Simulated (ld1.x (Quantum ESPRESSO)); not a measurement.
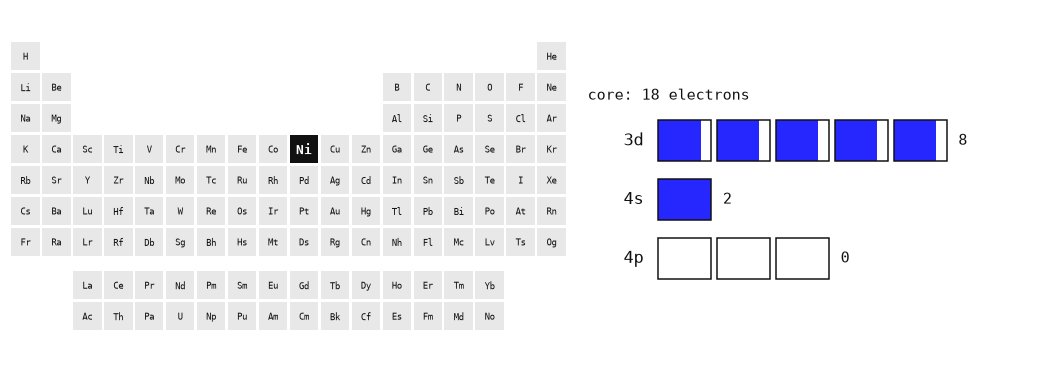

Left, the place of nickel in the periodic table; right, the valence shells of the reference configuration: a box for each of the 2l + 1 orbitals, shaded by the share of the shell that is filled, with the electron count at the right.

Ni: pseudopotential generation (part 1 of 2)

Nickel (Ni, Z = 28), core [Ar], reference valence 3d8 4s2 4p0, valence charge 10. Computed at this level: PAW potential, PBEsol, fully relativistic, made with ld1.x (Quantum ESPRESSO) 7.5.

Input:
```
 &input
   title='Ni', zed=28., rel=2, dft='PBESOL', iswitch=3,
   config='[Ar] 3d8 4s2 4p0', rel_dist='average',
   nld=5, rlderiv=3.75, eminld=-3.0, emaxld=5.0, deld=0.02
 /
 &inputp
   pseudotype=3, lpaw=.true., tm=.true., lloc=-1, rcloc=2.00,
   nlcc=.true., new_core_ps=.true.,
   which_augfun='PSQ', rmatch_augfun_nc=.true.,
   file_pseudopw='Ni.UPF', file_wfcaegen='ae.wfc', file_wfcncgen='nc.wfc', file_beta='beta', file_chi='chi', file_wfcusgen='us.wfc'
 /
6
4S  1  0   2.00   0.00  1.85  2.10  0.0
4S  1  0   0.00   1.20  1.85  2.10  0.0
4P  2  1   0.00   0.00  2.85  3.45  0.0
4P  2  1   0.00   2.80  2.85  3.45  0.0
3D  3  2   8.00   0.00  1.30  1.55  0.0
3D  3  2   0.00   1.25  1.30  1.55  0.0
 &test
   configts(1)='3d8 4s2 4p0'
 /
```

Input of the test run:
```
 &input
   title='Ni', zed=28., rel=2, dft='PBESOL', iswitch=2,
   config='[Ar] 3d8 4s2 4p0', rel_dist='average'
 /
 &test
   file_pseudo='Ni.UPF', nconf=8,
   configts(1)='3d8 4s2 4p0',
   configts(2)='3d8 4s1 4p0',
   configts(3)='3d8 4s0 4p0',
   configts(4)='3d7 4s0 4p0',
   configts(5)='3d9 4s1 4p0',
   configts(6)='3d7 4s2 4p1',
   configts(7)='3d8.5 4s1.5 4p0',
   configts(8)='3d7 4s2 4p0'
 /
```

Command:
```bash
ld1.x < Ni.in > Ni.out
```

Output:
```
     Program LD1 v.7.5
     --------------------------- All-electron run ----------------------------

     Ni
     dirac relativistic calculation

     atomic number is 28.00
     dft =PBESOL   lsd =0 sic =0 latt =0  beta=0.20 tr2=1.0E-14
     Exchange-correlation= PBESOL
                           (   1   4  10   8   0   0   0)
     mesh =1195 r(mesh) =  98.77016 a.u. xmin = -7.00 dx = 0.01250
     1 Ry =  13.60569312 eV, c = 137.03599908

     n l j   nl                  e(Ry)          e(Ha)          e(eV)
     Spin orbit split results
     1 0 0.5 1S 1( 2.00)      -602.8621      -301.4310     -8202.3563
     2 0 0.5 2S 1( 2.00)       -72.0685       -36.0342      -980.5418
     2 1 0.5 2P 1( 2.00)       -62.8835       -31.4418      -855.5740
     2 1 1.5 2P 1( 4.00)       -61.6004       -30.8002      -838.1167
     3 0 0.5 3S 1( 2.00)        -8.1399        -4.0699      -110.7486
     3 1 0.5 3P 1( 2.00)        -5.3449        -2.6725       -72.7212
     3 1 1.5 3P 1( 4.00)        -5.1824        -2.5912       -70.5103
     3 2 1.5 3D 1( 3.20)        -0.6647        -0.3324        -9.0443
     3 2 2.5 3D 1( 4.80)        -0.6471        -0.3236        -8.8048
     4 0 0.5 4S 1( 2.00)        -0.4161        -0.2081        -5.6616
     4 1 0.5 4P 1( 0.00)        -0.0903        -0.0451        -1.2286
     4 1 1.5 4P 1( 0.00)        -0.0863        -0.0432        -1.1748
     Averaged results
     1 0     1S 1( 2.00)      -602.8621      -301.4310     -8202.3563
     2 0     2S 1( 2.00)       -72.0685       -36.0342      -980.5418
     2 1     2P 1( 6.00)       -62.0281       -31.0141      -843.9358
     3 0     3S 1( 2.00)        -8.1399        -4.0699      -110.7486
     3 1     3P 1( 6.00)        -5.2366        -2.6183       -71.2473
     3 2     3D 1( 8.00)        -0.6542        -0.3271        -8.9006
     4 0     4S 1( 2.00)        -0.4161        -0.2081        -5.6616
     4 1     4P 1( 0.00)        -0.0877        -0.0438        -1.1927

     final scf error:  7.0E-15 reached in  38 iterations

     Etot =   -3038.557000 Ry,   -1519.278500 Ha,  -41341.674084 eV

     Ekin =    3087.360991 Ry,    1543.680496 Ha,   42005.686206 eV
     Encl =   -7303.223654 Ry,   -3651.611827 Ha,  -99365.419846 eV
     Eh   =    1301.202675 Ry,     650.601337 Ha,   17703.764287 eV
     Exc  =    -123.897012 Ry,     -61.948506 Ha,   -1685.704731 eV

     normalization and overlap integrals

     s(1S/1S) =  1.000000  <r> =   0.0541  <r2> =    0.0039  r(max) =   0.0353
     s(2S/2S) =  1.000000  <r> =   0.2449  <r2> =    0.0709  r(max) =   0.2055
     s(2P/2P) =  1.000000  <r> =   0.2132  <r2> =    0.0559  r(max) =   0.1641
     s(2P/2P) =  1.000000  <r> =   0.2164  <r2> =    0.0575  r(max) =   0.1662
     s(3S/3S) =  1.000000  <r> =   0.7405  <r2> =    0.6339  r(max) =   0.6410
     s(3P/3P) =  1.000000  <r> =   0.7721  <r2> =    0.7047  r(max) =   0.6410
     s(3P/3P) =  1.000000  <r> =   0.7823  <r2> =    0.7234  r(max) =   0.6491
     s(3D/3D) =  1.000000  <r> =   1.0067  <r2> =    1.3755  r(max) =   0.6252
     s(3D/3D) =  1.000000  <r> =   1.0145  <r2> =    1.3991  r(max) =   0.6331
     s(4S/4S) =  1.000000  <r> =   2.7947  <r2> =    9.1371  r(max) =   2.2374
     s(4P/4P) =  1.000000  <r> =   4.2838  <r2> =   22.4726  r(max) =   3.1355
     s(4P/4P) =  1.000000  <r> =   4.3559  <r2> =   23.2420  r(max) =   3.1750

     ------------------------ End of All-electron run ------------------------

     --------------------- Generating PAW atomic setup --------------------

      Generating local potential from pseudized AE potential:
      Matching radius rcloc =   2.0000

      Local pseudo, rcloc= 1.999 Estimated cut-off energy=     6.12 Ry

      Computing core charge for nlcc:

       r > 0.39 : true rho core
      Core charge pseudized with two Bessel functions
      Integrated core pseudo-charge :  12.73

     Fully relativistic calculation: |psi|^2

     Wfc 4S LC norm =  0.99996564 SC norm =  0.00003367 missing  0.00000069
     Speed at rcutus      0.569 a.u.,  v/c =  0.004150,  (v/c)^2 =  0.00001722

     Wfc 4P LC norm =  0.99998547 SC norm =  0.00001448 missing  0.00000006
     Speed at rcutus      0.281 a.u.,  v/c =  0.002052,  (v/c)^2 =  0.00000421

     Wfc 4P LC norm =  0.99998594 SC norm =  0.00001223 missing  0.00000183
     Speed at rcutus      0.281 a.u.,  v/c =  0.002053,  (v/c)^2 =  0.00000422

     Wfc 3D LC norm =  0.99976001 SC norm =  0.00023999 missing  0.00000000
     Speed at rcutus      0.668 a.u.,  v/c =  0.004875,  (v/c)^2 =  0.00002377

     Wfc 3D LC norm =  0.99976242 SC norm =  0.00023755 missing  0.00000004
     Speed at rcutus      0.675 a.u.,  v/c =  0.004929,  (v/c)^2 =  0.00002429
      Wfc-us  4S rcutus= 2.102  Estimated cut-off energy=     9.87 Ry
      Wfc-us  4S rcutus= 2.102  Estimated cut-off energy=    12.75 Ry
      Wfc-us  4P rcutus= 3.465  Estimated cut-off energy=     6.31 Ry
      Wfc-us  4P rcutus= 3.465  Estimated cut-off energy=     6.30 Ry
      Wfc-us  4P rcutus= 3.465  Estimated cut-off energy=     6.85 Ry
      Wfc-us  4P rcutus= 3.465  Estimated cut-off energy=     6.79 Ry
      Wfc-us  3D rcutus= 1.557  Estimated cut-off energy=    48.21 Ry
      Wfc-us  3D rcutus= 1.557  Estimated cut-off energy=    48.19 Ry
      Wfc-us  3D rcutus= 1.557  Estimated cut-off energy=    85.84 Ry
      Wfc-us  3D rcutus= 1.557  Estimated cut-off energy=    85.66 Ry

     Required augmentation: PSQ   radius:    3.450000

     Q pseudized with Bessel functions
     Expected ecutrho=     275.7703 due to l1=  2   l2=  2

     Estimated PAW energy = -182.664427 Ryd

     The PAW screened D coefficients
     0.57218     0.66193     0.00000     0.00000     0.00000     0.00000
     0.00000     0.00000     0.00000     0.00000
     0.66193     0.77243     0.00000     0.00000     0.00000     0.00000
     0.00000     0.00000     0.00000     0.00000
     0.00000     0.00000     0.12717     0.00000     0.14395     0.00000
     0.00000     0.00000     0.00000     0.00000
     0.00000     0.00000     0.00000     0.12547     0.00000     0.14656
     0.00000     0.00000     0.00000     0.00000
     0.00000     0.00000     0.14395     0.00000     0.30357     0.00000
     0.00000     0.00000     0.00000     0.00000
     0.00000     0.00000     0.00000     0.14656     0.00000     0.30641
     0.00000     0.00000     0.00000     0.00000
     0.00000     0.00000     0.00000     0.00000     0.00000     0.00000
    -2.37792     0.00000    -2.20009     0.00000
     0.00000     0.00000     0.00000     0.00000     0.00000     0.00000
     0.00000    -2.36214     0.00000    -2.15880
     0.00000     0.00000     0.00000     0.00000     0.00000     0.00000
    -2.20009     0.00000    -4.88365     0.00000
     0.00000     0.00000     0.00000     0.00000     0.00000     0.00000
     0.00000    -2.15880     0.00000    -4.64461

     The PAW descreened D coefficients (US)
     0.36390     0.35186     0.00000     0.00000     0.00000     0.00000
     0.00000     0.00000     0.00000     0.00000
     0.35186     0.34010     0.00000     0.00000     0.00000     0.00000
     0.00000     0.00000     0.00000     0.00000
     0.00000     0.00000     0.01305     0.00000    -0.06369     0.00000
     0.00000     0.00000     0.00000     0.00000
     0.00000     0.00000     0.00000     0.01030     0.00000    -0.07788
     0.00000     0.00000     0.00000     0.00000
     0.00000     0.00000    -0.06369     0.00000     0.34074     0.00000
     0.00000     0.00000     0.00000     0.00000
     0.00000     0.00000     0.00000    -0.07788     0.00000     0.29260
     0.00000     0.00000     0.00000     0.00000
     0.00000     0.00000     0.00000     0.00000     0.00000     0.00000
     0.42558     0.00000    -0.98868     0.00000
     0.00000     0.00000     0.00000     0.00000     0.00000     0.00000
     0.00000     0.41260     0.00000    -0.93491
     0.00000     0.00000     0.00000     0.00000     0.00000     0.00000
    -0.98868     0.00000    -6.02400     0.00000
     0.00000     0.00000     0.00000     0.00000     0.00000     0.00000
     0.00000    -0.93491     0.00000    -5.87341

     ------------------- End of pseudopotential generation -------------------

     --------------------------- All-electron run ----------------------------

     Ni
     dirac relativistic calculation

     atomic number is 28.00
     dft = SLA  PW   PSX  PSC   lsd =0 sic =0 latt =0  beta=0.20 tr2=1.0E-14
     Exchange-correlation=  SLA  PW   PSX  PSC
                           (   1   4  10   8   0   0   0)
     mesh =1195 r(mesh) =  98.77016 a.u. xmin = -7.00 dx = 0.01250
     1 Ry =  13.60569312 eV, c = 137.03599908

     n l j   nl                  e(Ry)          e(Ha)          e(eV)
     Spin orbit split results
     1 0 0.5 1S 1( 2.00)      -602.8621      -301.4310     -8202.3563
     2 0 0.5 2S 1( 2.00)       -72.0685       -36.0342      -980.5418
     2 1 0.5 2P 1( 2.00)       -62.8835       -31.4418      -855.5740
     2 1 1.5 2P 1( 4.00)       -61.6004       -30.8002      -838.1167
     3 0 0.5 3S 1( 2.00)        -8.1399        -4.0699      -110.7486
     3 1 0.5 3P 1( 2.00)        -5.3449        -2.6725       -72.7212
     3 1 1.5 3P 1( 4.00)        -5.1824        -2.5912       -70.5103
     3 2 1.5 3D 1( 3.20)        -0.6647        -0.3324        -9.0443
     3 2 2.5 3D 1( 4.80)        -0.6471        -0.3236        -8.8048
     4 0 0.5 4S 1( 2.00)        -0.4161        -0.2081        -5.6616
     4 1 0.5 4P 1( 0.00)        -0.0903        -0.0451        -1.2286
     4 1 1.5 4P 1( 0.00)        -0.0863        -0.0432        -1.1748
     Averaged results
     1 0     1S 1( 2.00)      -602.8621      -301.4310     -8202.3563
     2 0     2S 1( 2.00)       -72.0685       -36.0342      -980.5418
     2 1     2P 1( 6.00)       -62.0281       -31.0141      -843.9358
     3 0     3S 1( 2.00)        -8.1399        -4.0699      -110.7486
     3 1     3P 1( 6.00)        -5.2366        -2.6183       -71.2473
     3 2     3D 1( 8.00)        -0.6542        -0.3271        -8.9006
     4 0     4S 1( 2.00)        -0.4161        -0.2081        -5.6616
     4 1     4P 1( 0.00)        -0.0877        -0.0438        -1.1927

     final scf error:  7.0E-15 reached in  38 iterations

     Etot =   -3038.557000 Ry,   -1519.278500 Ha,  -41341.674084 eV

     Ekin =    3087.360991 Ry,    1543.680496 Ha,   42005.686206 eV
     Encl =   -7303.223654 Ry,   -3651.611827 Ha,  -99365.419846 eV
     Eh   =    1301.202675 Ry,     650.601337 Ha,   17703.764287 eV
     Exc  =    -123.897012 Ry,     -61.948506 Ha,   -1685.704731 eV

     normalization and overlap integrals

     s(1S/1S) =  1.000000  <r> =   0.0541  <r2> =    0.0039  r(max) =   0.0353
     s(2S/2S) =  1.000000  <r> =   0.2449  <r2> =    0.0709  r(max) =   0.2055
     s(2P/2P) =  1.000000  <r> =   0.2132  <r2> =    0.0559  r(max) =   0.1641
     s(2P/2P) =  1.000000  <r> =   0.2164  <r2> =    0.0575  r(max) =   0.1662
     s(3S/3S) =  1.000000  <r> =   0.7405  <r2> =    0.6339  r(max) =   0.6410
     s(3P/3P) =  1.000000  <r> =   0.7721  <r2> =    0.7047  r(max) =   0.6410
     s(3P/3P) =  1.000000  <r> =   0.7823  <r2> =    0.7234  r(max) =   0.6491
     s(3D/3D) =  1.000000  <r> =   1.0067  <r2> =    1.3755  r(max) =   0.6252
     s(3D/3D) =  1.000000  <r> =   1.0145  <r2> =    1.3991  r(max) =   0.6331
     s(4S/4S) =  1.000000  <r> =   2.7947  <r2> =    9.1371  r(max) =   2.2374
     s(4P/4P) =  1.000000  <r> =   4.2838  <r2> =   22.4726  r(max) =   3.1355
     s(4P/4P) =  1.000000  <r> =   4.3559  <r2> =   23.2420  r(max) =   3.1750

     ------------------------ End of All-electron run ------------------------

     Computing logarithmic derivative in   3.75867
     Computing logarithmic derivative in   3.75867
     Computing the partial wave expansion
     R is outside the sphere for l=    0 j= 0.50
     R is outside the sphere for l=    0 j= 0.50
     R is outside the sphere for l=    1 j= 0.50
     R is outside the sphere for l=    1 j= 0.50
     R is outside the sphere for l=    1 j= 1.50
     R is outside the sphere for l=    1 j= 1.50
     R is outside the sphere for l=    2 j= 1.50
     R is outside the sphere for l=    2 j= 1.50
     R is outside the sphere for l=    2 j= 2.50
     R is outside the sphere for l=    2 j= 2.50

     ---------------------- Testing the pseudopotential ----------------------

     Ni
     dirac relativistic calculation

     atomic number is 28.00   valence charge is 10.00
     dft = SLA  PW   PSX  PSC   lsd =0 sic =0 latt =0  beta=0.20 tr2=1.0E-14
     mesh =1195 r(mesh) =  98.77016 xmin = -7.00 dx = 0.01250

     n l  j  nl             e AE (Ry)       e PS (Ry)    De AE-PS (Ry)
     3 2 1.5 3D   1( 3.20)       -0.66474       -0.66474        0.00000
     3 2 2.5 3D   1( 4.80)       -0.64714       -0.64714        0.00000
     1 0 0.5 4S   1( 2.00)       -0.41612       -0.41612        0.00000
     2 1 0.5 4P   1( 0.00)       -0.09030       -0.09030       -0.00000
     2 1 1.5 4P   1( 0.00)       -0.08635       -0.08635        0.00000

     eps = 1.1E-15  iter =  4

     Etot =   -3038.557000 Ry,   -1519.278500 Ha,  -41341.674084 eV
     Etotps =  -182.664434 Ry,     -91.332217 Ha,   -2485.276240 eV

     Ekin =     148.810861 Ry,      74.405431 Ha,    2024.674913 eV
     Encl =    -282.059994 Ry,    -141.029997 Ha,   -3837.621726 eV
     Ehrt =      74.481708 Ry,      37.240854 Ha,    1013.375262 eV
     Ecxc =    -123.897009 Ry,     -61.948505 Ha,   -1685.704689 eV
     (Ecc =     -37.140168 Ry,     -18.570084 Ha,    -505.317725 eV)

     ---------------------- End of pseudopotential test ----------------------
```

Output of the test run (extracts):
```
     ---------------------- Testing the pseudopotential ----------------------

     Ni
     dirac relativistic calculation

     atomic number is 28.00   valence charge is 10.00
     dft =SLA  PW   PSX  PSC   lsd =0 sic =0 latt =0  beta=0.20 tr2=1.0E-14
     mesh =1195 r(mesh) =  98.77016 xmin = -7.00 dx = 0.01250

     n l  j  nl             e AE (Ry)       e PS (Ry)    De AE-PS (Ry)
     3 2 1.5 3D   1( 3.20)       -0.66474       -0.66474        0.00000
     3 2 2.5 3D   1( 4.80)       -0.64714       -0.64714        0.00000
     1 0 0.5 4S   1( 2.00)       -0.41612       -0.41612        0.00000
     2 1 0.5 4P   1( 0.00)       -0.09030       -0.09030       -0.00000
     2 1 1.5 4P   1( 0.00)       -0.08635       -0.08635        0.00000

     eps = 1.1E-15  iter =  4

     Etot =   -3038.557000 Ry,   -1519.278500 Ha,  -41341.674084 eV
     Etotps =  -182.664434 Ry,     -91.332217 Ha,   -2485.276240 eV

     Ekin =     148.810861 Ry,      74.405431 Ha,    2024.674913 eV
     Encl =    -282.059994 Ry,    -141.029997 Ha,   -3837.621726 eV
     Ehrt =      74.481708 Ry,      37.240854 Ha,    1013.375262 eV
     Ecxc =    -123.897009 Ry,     -61.948505 Ha,   -1685.704689 eV
     (Ecc =     -37.140168 Ry,     -18.570084 Ha,    -505.317725 eV)

     ---------------------- End of pseudopotential test ----------------------

     ---------------------- Testing the pseudopotential ----------------------

     Ni
     dirac relativistic calculation

     atomic number is 28.00   valence charge is 10.00
     dft =SLA  PW   PSX  PSC   lsd =0 sic =0 latt =0  beta=0.20 tr2=1.0E-14
     mesh =1195 r(mesh) =  98.77016 xmin = -7.00 dx = 0.01250

     n l  j  nl             e AE (Ry)       e PS (Ry)    De AE-PS (Ry)
     3 2 1.5 3D   1( 3.20)       -1.33023       -1.32905       -0.00119
     3 2 2.5 3D   1( 4.80)       -1.31245       -1.31128       -0.00116
     1 0 0.5 4S   1( 1.00)       -0.96836       -0.96868        0.00031
     2 1 0.5 4P   1( 0.00)       -0.55826       -0.55867        0.00041
     2 1 1.5 4P   1( 0.00)       -0.55061       -0.55100        0.00039

     eps = 4.1E-16  iter =  9

     Etot =   -3037.870766 Ry,   -1518.935383 Ha,  -41332.337384 eV
     Etotps =  -181.978067 Ry,     -90.989033 Ha,   -2475.937734 eV
     dEtot_ae =       0.686235 Ry
     dEtot_ps =       0.686367 Ry,   Delta E=      -0.000133 Ry

     Ekin =     148.403109 Ry,      74.201554 Ha,    2019.127154 eV
     Encl =    -275.079464 Ry,    -137.539732 Ha,   -3742.646770 eV
     Ehrt =      68.207476 Ry,      34.103738 Ha,     928.009989 eV
     Ecxc =    -123.509188 Ry,     -61.754594 Ha,   -1680.428108 eV
     (Ecc =     -37.140168 Ry,     -18.570084 Ha,    -505.317725 eV)

     ---------------------- End of pseudopotential test ----------------------

     ---------------------- Testing the pseudopotential ----------------------

     Ni
     dirac relativistic calculation

     atomic number is 28.00   valence charge is 10.00
     dft =SLA  PW   PSX  PSC   lsd =0 sic =0 latt =0  beta=0.20 tr2=1.0E-14
     mesh =1195 r(mesh) =  98.77016 xmin = -7.00 dx = 0.01250

     n l  j  nl             e AE (Ry)       e PS (Ry)    De AE-PS (Ry)
     3 2 1.5 3D   1( 3.20)       -2.09364       -2.09155       -0.00209
     3 2 2.5 3D   1( 4.80)       -2.07557       -2.07354       -0.00204
     1 0 0.5 4S   1( 0.00)       -1.57627       -1.57735        0.00107
     2 1 0.5 4P   1( 0.00)       -1.09525       -1.09681        0.00157
     2 1 1.5 4P   1( 0.00)       -1.08395       -1.08544        0.00150

     eps = 1.9E-16  iter =  8

     Etot =   -3036.602116 Ry,   -1518.301058 Ha,  -41315.076528 eV
     Etotps =  -180.708775 Ry,     -90.354388 Ha,   -2458.668140 eV
     dEtot_ae =       1.954884 Ry
     dEtot_ps =       1.955659 Ry,   Delta E=      -0.000775 Ry

     Ekin =     147.395852 Ry,      73.697926 Ha,    2005.422735 eV
     Encl =    -266.669695 Ry,    -133.334847 Ha,   -3628.226030 eV
     Ehrt =      61.672785 Ry,      30.836392 Ha,     839.100984 eV
     Ecxc =    -123.107718 Ry,     -61.553859 Ha,   -1674.965829 eV
     (Ecc =     -37.140168 Ry,     -18.570084 Ha,    -505.317725 eV)

     ---------------------- End of pseudopotential test ----------------------

     ---------------------- Testing the pseudopotential ----------------------

     Ni
     dirac relativistic calculation

     atomic number is 28.00   valence charge is 10.00
     dft =SLA  PW   PSX  PSC   lsd =0 sic =0 latt =0  beta=0.20 tr2=1.0E-14
     mesh =1195 r(mesh) =  98.77016 xmin = -7.00 dx = 0.01250

     n l  j  nl             e AE (Ry)       e PS (Ry)    De AE-PS (Ry)
     3 2 1.5 3D   1( 2.80)       -3.46833       -3.46833        0.00000
     3 2 2.5 3D   1( 4.20)       -3.44836       -3.44836        0.00000
     1 0 0.5 4S   1( 0.00)       -2.43970       -2.43970        0.00000
     2 1 0.5 4P   1( 0.00)       -1.86096       -1.86096        0.00000
     2 1 1.5 4P   1( 0.00)       -1.84404       -1.84404        0.00000

     eps = 2.0E-29  iter =  3

     Etot =   -3033.850600 Ry,   -1516.925300 Ha,  -41277.640243 eV
     Etotps =  -128.123248 Ry,     -64.061624 Ha,   -1743.205594 eV
     dEtot_ae =       4.706401 Ry
     dEtot_ps =      54.541186 Ry,   Delta E=     -49.834786 Ry

     Ekin =     -24.194440 Ry,     -12.097220 Ha,    -329.182126 eV
     Encl =       0.000000 Ry,       0.000000 Ha,       0.000000 eV
     Ehrt =       0.000000 Ry,       0.000000 Ha,       0.000000 eV
     Ecxc =    -103.928808 Ry,     -51.964404 Ha,   -1414.023469 eV
     (Ecc =     -37.140168 Ry,     -18.570084 Ha,    -505.317725 eV)

     ---------------------- End of pseudopotential test ----------------------
```

(Continued in part 2.) Outcome of the run: generated.

The calculation behind this took 2.2 s on one thread (processor not recorded).
